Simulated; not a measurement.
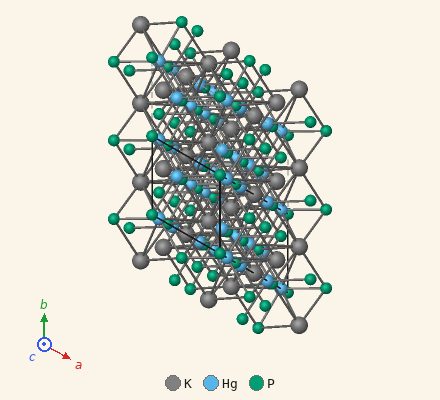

The structure, seen along [101]; the drawing may span several cells.

Structure (in its standard cell), the end point of a relaxation with DFT, PAW plane waves, r2scan; the starting structure was generated, so it need not be a known form of this composition:

```cif
data_structure
_symmetry_space_group_name_H-M 'P 1'
_symmetry_Int_Tables_number 1
_cell_length_a 4.3705
_cell_length_b 4.3705
_cell_length_c 36.8148
_cell_angle_alpha 90.000
_cell_angle_beta 90.000
_cell_angle_gamma 120.000
_cell_volume 609.01
loop_
_atom_site_label
_atom_site_type_symbol
_atom_site_fract_x
_atom_site_fract_y
_atom_site_fract_z
_atom_site_occupancy
K1 K 0.66667 0.33333 0.83333 1
Hg1 Hg 0.33333 0.66667 0.76635 1
Hg2 Hg 0.00000 0.00000 0.90032 1
Hg3 Hg 0.33333 0.66667 0.96769 1
Hg4 Hg 0.00000 0.00000 0.69897 1
P1 P 0.33333 0.66667 0.89667 1
P2 P 0.00000 0.00000 0.77000 1
P3 P 0.00000 0.00000 0.00000 1
K2 K 0.33333 0.66667 0.16667 1
Hg5 Hg 0.00000 0.00000 0.09968 1
Hg6 Hg 0.66667 0.33333 0.23365 1
Hg7 Hg 0.00000 0.00000 0.30103 1
Hg8 Hg 0.66667 0.33333 0.03231 1
P4 P 0.00000 0.00000 0.23000 1
P5 P 0.66667 0.33333 0.10333 1
P6 P 0.66667 0.33333 0.33333 1
K3 K 0.00000 0.00000 0.50000 1
Hg9 Hg 0.66667 0.33333 0.43302 1
Hg10 Hg 0.33333 0.66667 0.56698 1
Hg11 Hg 0.66667 0.33333 0.63436 1
Hg12 Hg 0.33333 0.66667 0.36564 1
P7 P 0.66667 0.33333 0.56333 1
P8 P 0.33333 0.66667 0.43667 1
P9 P 0.33333 0.66667 0.66667 1
```

Q: What does the kinematic electron diffraction pattern along [101] look like at 200 kV (B = 0.3 Å²)?

A: The spots form an oblique net (close to centred rectangular) whose two shortest vectors correspond to d = 3.77 Å and 1.43 Å, 79.4° apart. They are -1 1 1 and 1 2 -1. The pattern has symmetry 2. The lattice centring (R) removes all reflections that break −h + k + l = 3n; reflections such as 4 -1 -4, 4 -4 -4 are allowed by the space group alone, but for these atoms absent or too weak to see.

Strongest reflections with d > 0.80 Å, one of each family (|F|² from tabulated Gaussian fits of the electron scattering factors, times a small damping for the curvature of the Ewald sphere):

```
    hkl  d (Å)  I (strongest = 100)
  0 3 0  1.262                  100
1 -1 -1  3.765                   20
5 -2 -5  0.862                   19
2 -2 -2  1.883                    6
 1 2 -1  1.430                    5
 2 1 -2  1.426                    4
```

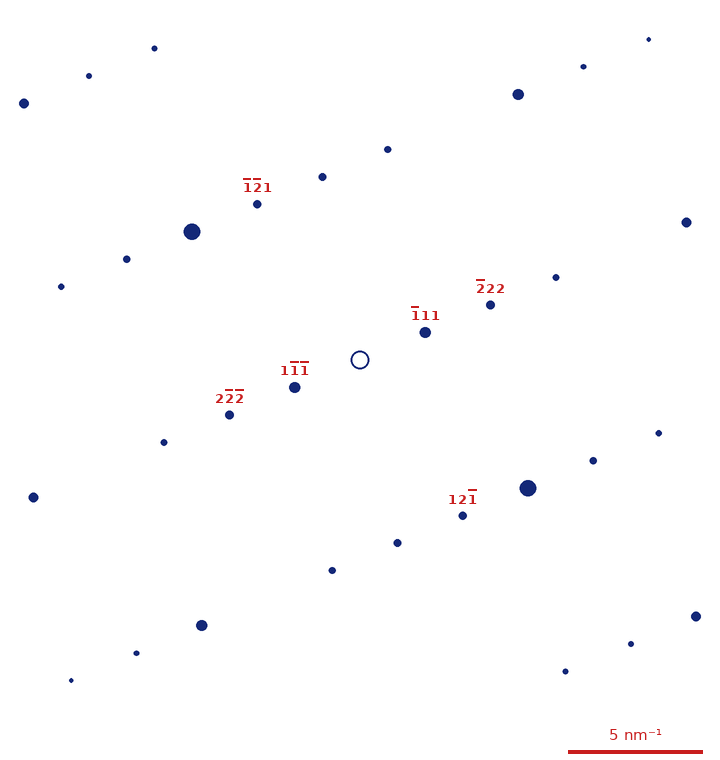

Calculated pattern, seen from the source side with [101] pointing towards the source.

Cost: the run behind this (8 atoms in its input) took 2.2 min of wall time on 2 threads of Intel Xeon Platinum 8375C (Ice Lake). Command: `dft run input.yaml --threads 2 --pin off --max-ram 3584MiB --backend cpu --events-out ev --progress --plain --runs-dir out`. The host was shared, and the program was a development build.
